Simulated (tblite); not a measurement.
# A workflow on C2H6OSi2 (SMILES [SiH3]C1=CO[SiH2]1)

We compute the energy (GFN1-xTB), then a single-point energy (GFN1-xTB), then the energy (GFN1-xTB), then the energy (GFN1-xTB), then the energy (GFN1-xTB), then the energy (GFN1-xTB), then the energy (GFN1-xTB) of C2H6OSi2. The setting varied is the dielectric constant. The job is set up through a Python script.

Program for the calculation: tblite 0.8.0.

5 further runs of the same task are left out: 5 set aside as unsound or not needed.

## Step 1: The molecule

The species is C2H6OSi2 (11 atoms), meant as a singlet with charge 0. SMILES: `[SiH3]C1=CO[SiH2]1`. Geometry: relaxed at GFN2-xTB.

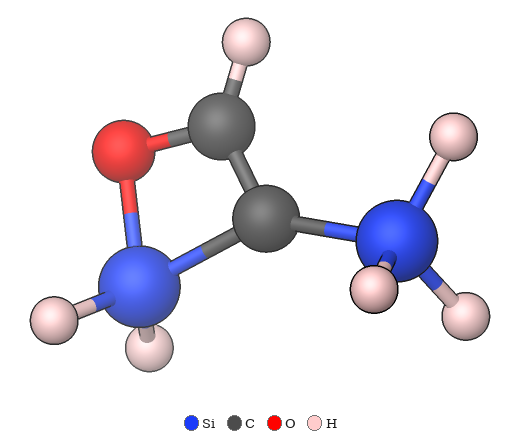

The structure, seen from a chosen angle (silicon blue, carbon dark grey, oxygen red, hydrogen pink).

## Step 2: The energy at GFN1-xTB (GBe ε = 1.5) (run 1)

Input file input.xyz:

```xyz
11

Si    -1.822050     0.295870    -0.416790
C     -0.042660     0.042070     0.068740
C      0.605870     0.378340     1.192860
O      1.918710    -0.021630     1.081490
Si     1.641310    -0.652750    -0.478720
H     -2.537600     0.971230     0.668090
H     -1.884410     1.113160    -1.633220
H     -2.445170    -1.004710    -0.686010
H      0.311800     0.868850     2.106220
H      2.418460     0.101230    -1.446550
H      1.835740    -2.091660    -0.456100
```

Input file script.py:

```python
import json
import numpy as np
from tblite.interface import Calculator
from tblite.interface import symbols_to_numbers

symbols = list(map(str, np.loadtxt("input.xyz", skiprows=2, usecols=0, dtype=str, ndmin=1)))
numbers = np.array(symbols_to_numbers(symbols))
positions = np.loadtxt("input.xyz", skiprows=2, usecols=(1, 2, 3), ndmin=2) / 0.529177210903

xtb = Calculator("GFN1-xTB", numbers, positions, charge=0, uhf=0)
xtb.add("gbe-solvation", 1.5, "p16")
result = xtb.singlepoint()

print(f"E(total): {result.get('energy'):.8f} Eh")
eps = np.atleast_2d(result.get("orbital-energies")) * 27.211386
occ = np.atleast_2d(result.get("orbital-occupations"))
filled = occ.sum(axis=0) if eps.shape[0] == 1 else occ[0]
homo = np.nonzero(filled > 0.5)[0].max()
print("  MO   occupation   energy/eV")
for i in range(max(0, homo - 4), min(eps.shape[1], homo + 5)):
    print(f"{i + 1:4d} {filled[i]:10.4f} {eps[0, i]:12.4f}")
mu = result.get("dipole") * 2.541746
print(f"|mu|: {np.linalg.norm(mu):.4f} D, components " + " ".join(f"{c:.4f}" for c in mu))
q = result.get("charges")
print("Charges:", " ".join(f"{s}{i + 1}={c:+.4f}" for i, (s, c) in enumerate(zip(symbols, q))))
out = {k: np.asarray(result.get(k)).tolist() for k in ("energy", "gradient", "charges", "dipole", "orbital-energies", "orbital-occupations")}
out.update(symbols=symbols, positions=(positions * 0.529177210903).tolist())
json.dump(out, open("results.json", "w"))
```

Run with:

```sh
$ python script.py
```

What it wrote:

```text
------------------------------------------------------------
  cycle        total energy    energy error   density error
------------------------------------------------------------
      1     -15.72727930670  -1.5877715E+01   5.6581841E-01
      2     -15.88423860577  -1.5695930E-01   2.9839643E-01
      3     -15.88476419515  -5.2558939E-04   1.1071172E-01
      4     -15.88501539441  -2.5119926E-04   1.7948695E-02
      5     -15.88588853272  -8.7313831E-04   4.3714734E-03
      6     -15.88591372632  -2.5193600E-05   1.3537220E-03
      7     -15.88591510160  -1.3752841E-06   3.8750059E-04
      8     -15.88591521319  -1.1159056E-07   1.3201885E-04
      9     -15.88591523457  -2.1378149E-08   7.8510094E-05
     10     -15.88591525478  -2.0208372E-08   8.7505918E-06
------------------------------------------------------------

 total:                                   0.010 sec
E(total): -15.88591525 Eh
  MO   occupation   energy/eV
  10     2.0000     -12.7956
  11     2.0000     -12.7264
  12     2.0000     -12.4051
  13     2.0000     -11.6509
  14     2.0000     -11.4773
  15     0.0000      -7.3039
  16     0.0000      -6.0235
  17     0.0000      -5.0629
  18     0.0000      -4.9655
|mu|: 0.7573 D, components 0.6175 -0.3058 -0.3141
Charges: Si1=+0.2163 C2=-0.2490 C3=+0.3019 O4=-0.4363 Si5=+0.4343 H6=-0.0797 H7=-0.0765 H8=-0.0765 H9=+0.0373 H10=-0.0360 H11=-0.0359
```

It took 0.22 s on 1 thread of Intel Xeon at 2.50GHz (Skylake/Cascade Lake), shared host.

## Step 3: A single-point energy at GFN1-xTB (GBe ε = 2) (run 2)

input.xyz, as its differences from that of step 2:

```diff
@@ -1,3 +1,3 @@
 11
-
+start geometry
 Si    -1.822050     0.295870    -0.416790
```

Input file xtb_job.py:

```python
"""GFN1-xTB single point"""
import json
import numpy as np
from tblite.interface import Calculator
from tblite.interface import symbols_to_numbers

symbols = list(map(str, np.loadtxt("input.xyz", skiprows=2, usecols=0, dtype=str, ndmin=1)))
numbers = np.array(symbols_to_numbers(symbols))
positions = np.loadtxt("input.xyz", skiprows=2, usecols=(1, 2, 3), ndmin=2) / 0.5291772

xtb = Calculator("GFN1-xTB", numbers, positions, charge=0, uhf=0)
xtb.add("gbe-solvation", 2, "p16")
res = xtb.singlepoint()

print(f"E(total): {res.get('energy') * 627.5095:.8f} kcal/mol")
eps = np.atleast_2d(res.get("orbital-energies")) * 27.211386
occ = np.atleast_2d(res.get("orbital-occupations"))
filled = occ.sum(axis=0) if eps.shape[0] == 1 else occ[0]
homo = np.nonzero(filled > 0.5)[0].max()
print("  MO   occupation   energy/eV")
for i in range(max(0, homo - 4), min(eps.shape[1], homo + 5)):
    print(f"{i + 1:4d} {filled[i]:10.4f} {eps[0, i]:12.4f}")
mu = res.get("dipole") * 2.541746
print(f"Dipole moment: {np.linalg.norm(mu):.4f} D, components " + " ".join(f"{c:.4f}" for c in mu))
q = res.get("charges")
print("Charges:", " ".join(f"{s}{i + 1}={c:+.4f}" for i, (s, c) in enumerate(zip(symbols, q))))
out = {k: np.asarray(res.get(k)).tolist() for k in ("energy", "gradient", "charges", "dipole", "orbital-energies", "orbital-occupations")}
out.update(symbols=symbols, positions=(positions * 0.529177210903).tolist())
json.dump(out, open("results.json", "w"))
```

Run with:

```sh
$ python xtb_job.py
```

What it wrote:

```text
------------------------------------------------------------
  cycle        total energy    energy error   density error
------------------------------------------------------------
      1     -15.72947734913  -1.5879913E+01   5.6581841E-01
      2     -15.88455833996  -1.5508099E-01   2.9845485E-01
      3     -15.88510353234  -5.4519238E-04   1.1036153E-01
      4     -15.88543751503  -3.3398269E-04   1.8515046E-02
      5     -15.88636165001  -9.2413498E-04   4.2420616E-03
      6     -15.88638392767  -2.2277661E-05   1.3222301E-03
      7     -15.88638495482  -1.0271495E-06   3.5053789E-04
      8     -15.88638504691  -9.2093760E-08   1.2006125E-04
      9     -15.88638505924  -1.2329096E-08   7.4444899E-05
     10     -15.88638507696  -1.7720840E-08   1.0724249E-05
------------------------------------------------------------

 total:                                   0.012 sec
E(total): -9968.85755645 kcal/mol
  MO   occupation   energy/eV
  10     2.0000     -12.7893
  11     2.0000     -12.7263
  12     2.0000     -12.3937
  13     2.0000     -11.6339
  14     2.0000     -11.4572
  15     0.0000      -7.2847
  16     0.0000      -5.9929
  17     0.0000      -5.0426
  18     0.0000      -4.9570
Dipole moment: 0.7852 D, components 0.6419 -0.3164 -0.3231
Charges: Si1=+0.2160 C2=-0.2483 C3=+0.3024 O4=-0.4390 Si5=+0.4370 H6=-0.0805 H7=-0.0774 H8=-0.0774 H9=+0.0375 H10=-0.0352 H11=-0.0352
```

Run time: 0.25 s. Hardware: 1 thread of Intel Xeon at 2.50GHz (Skylake/Cascade Lake), shared host.

Run 3 isn't shown in full; the table further down has it.

## Step 4: The energy at GFN1-xTB (GBe ε = 8) (run 4)

Input file start.xyz:

```xyz
11
start geometry
Si    -1.822050     0.295870    -0.416790
C     -0.042660     0.042070     0.068740
C      0.605870     0.378340     1.192860
O      1.918710    -0.021630     1.081490
Si     1.641310    -0.652750    -0.478720
H     -2.537600     0.971230     0.668090
H     -1.884410     1.113160    -1.633220
H     -2.445170    -1.004710    -0.686010
H      0.311800     0.868850     2.106220
H      2.418460     0.101230    -1.446550
H      1.835740    -2.091660    -0.456100
```

Input file job.py:

```python
import json
import numpy as np
from tblite.interface import Calculator
from tblite.interface import symbols_to_numbers

symbols = list(map(str, np.loadtxt("start.xyz", skiprows=2, usecols=0, dtype=str, ndmin=1)))
numbers = np.array(symbols_to_numbers(symbols))
positions = np.loadtxt("start.xyz", skiprows=2, usecols=(1, 2, 3), ndmin=2) / 0.5291772

calc = Calculator("GFN1-xTB", numbers, positions, charge=0, uhf=0)
calc.add("gbe-solvation", 8, "p16")
res = calc.singlepoint()

print(f"E(total): {res.get('energy') * 627.5095:.8f} kcal/mol")
eps = np.atleast_2d(res.get("orbital-energies")) * 27.211386
occ = np.atleast_2d(res.get("orbital-occupations"))
filled = occ.sum(axis=0) if eps.shape[0] == 1 else occ[0]
homo = np.nonzero(filled > 0.5)[0].max()
print(f"HOMO {eps[0, homo]:.4f} eV")
if homo + 1 < eps.shape[1]:
    print(f"LUMO {eps[0, homo + 1]:.4f} eV, gap {eps[0, homo + 1] - eps[0, homo]:.4f} eV")
mu = res.get("dipole") * 2.541746
print(f"|mu|: {np.linalg.norm(mu):.4f} D, components " + " ".join(f"{c:.4f}" for c in mu))
q = res.get("charges")
print("Charges:", " ".join(f"{s}{i + 1}={c:+.4f}" for i, (s, c) in enumerate(zip(symbols, q))))
out = {k: np.asarray(res.get(k)).tolist() for k in ("energy", "gradient", "charges", "dipole", "orbital-energies", "orbital-occupations")}
out.update(symbols=symbols, positions=(positions * 0.529177210903).tolist())
json.dump(out, open("results.json", "w"))
```

Run with:

```sh
$ python job.py
```

What it wrote:

```text
------------------------------------------------------------
  cycle        total energy    energy error   density error
------------------------------------------------------------
      1     -15.73585166039  -1.5886287E+01   5.6581841E-01
      2     -15.88548395825  -1.4963230E-01   2.9866865E-01
      3     -15.88617950656  -6.9554831E-04   1.0941221E-01
      4     -15.88683192924  -6.5242268E-04   1.9425300E-02
      5     -15.88779920495  -9.6727572E-04   3.9398143E-03
      6     -15.88781466127  -1.5456311E-05   1.2619369E-03
      7     -15.88781518794  -5.2667950E-07   2.1990629E-04
      8     -15.88781523359  -4.5649578E-08   6.7436698E-05
      9     -15.88781523301   5.8913585E-10   4.3392399E-05
     10     -15.88781523627  -3.2649616E-09   2.7355467E-05
     11     -15.88781523856  -2.2878979E-09   3.8299653E-06
------------------------------------------------------------

 total:                                   0.011 sec
E(total): -9969.75499644 kcal/mol
HOMO -11.3965 eV
LUMO -7.2277 eV, gap 4.1688 eV
|mu|: 0.8829 D, components 0.7288 -0.3526 -0.3521
Charges: Si1=+0.2142 C2=-0.2464 C3=+0.3039 O4=-0.4469 Si5=+0.4456 H6=-0.0829 H7=-0.0802 H8=-0.0802 H9=+0.0381 H10=-0.0326 H11=-0.0326
```

It took 0.35 s on 1 thread of Intel Xeon at 2.50GHz (Skylake/Cascade Lake), shared host.

Runs 5 to 6 aren't shown in full; the table further down has their settings and results.

## Step 5: The energy at GFN1-xTB (GBe ε = 80) (run 7)

Input file geom.xyz:

```xyz
11
start geometry
Si    -1.822050     0.295870    -0.416790
C     -0.042660     0.042070     0.068740
C      0.605870     0.378340     1.192860
O      1.918710    -0.021630     1.081490
Si     1.641310    -0.652750    -0.478720
H     -2.537600     0.971230     0.668090
H     -1.884410     1.113160    -1.633220
H     -2.445170    -1.004710    -0.686010
H      0.311800     0.868850     2.106220
H      2.418460     0.101230    -1.446550
H      1.835740    -2.091660    -0.456100
```

Input file run.py:

```python
# GFN1-xTB single point
import json
import numpy as np
from tblite.interface import Calculator
from tblite.interface import symbols_to_numbers

symbols = list(map(str, np.loadtxt("geom.xyz", skiprows=2, usecols=0, dtype=str, ndmin=1)))
numbers = np.array(symbols_to_numbers(symbols))
positions = np.loadtxt("geom.xyz", skiprows=2, usecols=(1, 2, 3), ndmin=2) / 0.529177210903

xtb = Calculator("GFN1-xTB", numbers, positions, charge=0, uhf=0)
xtb.add("gbe-solvation", 80, "p16")
sp = xtb.singlepoint()

print(f"Energy: {sp.get('energy') * 2625.4996:.8f} kJ/mol")
eps = np.atleast_2d(sp.get("orbital-energies")) * 27.211386
occ = np.atleast_2d(sp.get("orbital-occupations"))
filled = occ.sum(axis=0) if eps.shape[0] == 1 else occ[0]
homo = np.nonzero(filled > 0.5)[0].max()
print("  MO   occupation   energy/eV")
for i in range(max(0, homo - 4), min(eps.shape[1], homo + 5)):
    print(f"{i + 1:4d} {filled[i]:10.4f} {eps[0, i]:12.4f}")
mu = sp.get("dipole") * 2.541746
print(f"Dipole moment: {np.linalg.norm(mu):.4f} D, components " + " ".join(f"{c:.4f}" for c in mu))
q = sp.get("charges")
print("Charges:", " ".join(f"{s}{i + 1}={c:+.4f}" for i, (s, c) in enumerate(zip(symbols, q))))
out = {k: np.asarray(sp.get(k)).tolist() for k in ("energy", "gradient", "charges", "dipole", "orbital-energies", "orbital-occupations")}
out.update(symbols=symbols, positions=(positions * 0.529177210903).tolist())
json.dump(out, open("results.json", "w"))
```

Run with:

```sh
$ python run.py
```

What it wrote:

```text
------------------------------------------------------------
  cycle        total energy    energy error   density error
------------------------------------------------------------
      1     -15.73829287870  -1.5888729E+01   5.6581841E-01
      2     -15.88584426544  -1.4755139E-01   2.9876757E-01
      3     -15.88663925816  -7.9499272E-04   1.0906525E-01
      4     -15.88743049215  -7.9123399E-04   1.9534080E-02
      5     -15.88837956301  -9.4907086E-04   3.8712983E-03
      6     -15.88839307444  -1.3511434E-05   1.2683462E-03
      7     -15.88839352710  -4.5266148E-07   1.6955877E-04
      8     -15.88839355733  -3.0227554E-08   3.8707554E-05
      9     -15.88839355747  -1.4138735E-10   2.4671786E-05
     10     -15.88839355767  -2.0048319E-10   2.1780159E-05
     11     -15.88839355914  -1.4696333E-09   1.4750454E-06
------------------------------------------------------------

 total:                                   0.014 sec
Energy: -41714.97093417 kJ/mol
  MO   occupation   energy/eV
  10     2.0000     -12.7425
  11     2.0000     -12.6804
  12     2.0000     -12.3460
  13     2.0000     -11.5633
  14     2.0000     -11.3721
  15     0.0000      -7.2055
  16     0.0000      -5.8563
  17     0.0000      -4.9737
  18     0.0000      -4.9199
Dipole moment: 0.9287 D, components 0.7702 -0.3692 -0.3645
Charges: Si1=+0.2132 C2=-0.2456 C3=+0.3045 O4=-0.4500 Si5=+0.4492 H6=-0.0840 H7=-0.0813 H8=-0.0813 H9=+0.0383 H10=-0.0314 H11=-0.0314
```

Wall time 0.26 s (1 thread of Intel Xeon at 2.50GHz (Skylake/Cascade Lake), shared host).

## Step 6: All runs side by side

```tsv
run	level	dielectric constant	energy (Eh)	dipole moment (D)	HOMO energy (eV)	LUMO energy (eV)	wall time
1	GFN1-xTB (GBe ε = 1.5)	1.5	-15.885915	0.76	-11.48	-7.30	0.22 s
2	GFN1-xTB (GBe ε = 2)	2	-15.886385	0.79	-11.46	-7.28	0.25 s
3	GFN1-xTB (GBe ε = 4)	4	-15.887266	0.84	-11.42	-7.25	0.31 s
4	GFN1-xTB (GBe ε = 8)	8	-15.887815	0.88	-11.40	-7.23	0.35 s
5	GFN1-xTB (GBe ε = 20)	20	-15.888191	0.91	-11.38	-7.21	0.24 s
6	GFN1-xTB (GBe ε = 40)	40	-15.888325	0.92	-11.38	-7.21	0.27 s
7	GFN1-xTB (GBe ε = 80)	80	-15.888394	0.93	-11.37	-7.21	0.26 s
```

## Step 7: Summary of results

```
                                 quantity         value
            run 7, GFN1-xTB: total energy  -15.88839 Eh
           run 7, GFN1-xTB: dipole moment        0.93 D
             run 7, GFN1-xTB: HOMO energy     -11.37 eV
             run 7, GFN1-xTB: LUMO energy      -7.21 eV
           run 7, GFN1-xTB: HOMO–LUMO gap       4.17 eV
run 7, GFN1-xTB: largest force on an atom    2.287 eV/Å
```

**Reading.** Over the runs the total energy spans 0.067 eV. All runs together took 1.9 s, the longest 0.35 s.
